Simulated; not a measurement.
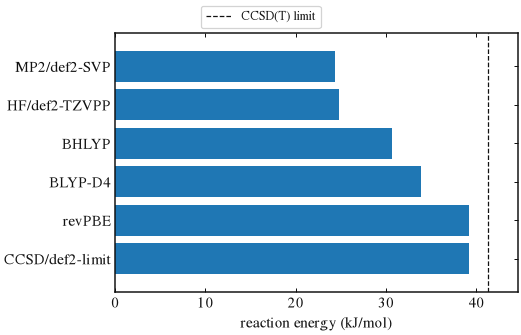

Electronic reaction energy of CH₅AlOS (C[S][AlH][OH]) → CH₅AlOS (C[O][AlH][SH]) (SMILES in brackets) at several levels (functionals in def2-TZVPP unless a basis is named), isolated molecules at PBE0-D4 triple-zeta geometries, minima by their frequencies, no zero-point or thermal terms. The line is frozen-core CCSD(T) at the basis limit (MP2 extrapolated from triple and quadruple zeta, plus CCSD(T) less MP2 in a smaller set). No dispersion term is added to BHLYP and revPBE. The distance of MP2/def2-SVP to the limit includes basis error. The limit lies 5.3 kJ/mol from CCSD(T)/def2-TZVPP, so the line itself is uncertain by a part of that.

### What range do the values span, the line included?

From 24.3 kJ/mol (MP2/def2-SVP) to 41.3 kJ/mol (CCSD(T) limit).

### Give the values.

```csv
level,kJ/mol,less CCSD(T) limit
MP2/def2-SVP,24.3,−17.0
HF/def2-TZVPP,24.8,−16.5
BHLYP,30.7,−10.6
BLYP-D4,33.8,−7.5
revPBE,39.2,−2.1
CCSD/def2-limit,39.2,−2.1
CCSD(T) limit,41.3,0.0
```

Caveats: one conformer of each flexible molecule.
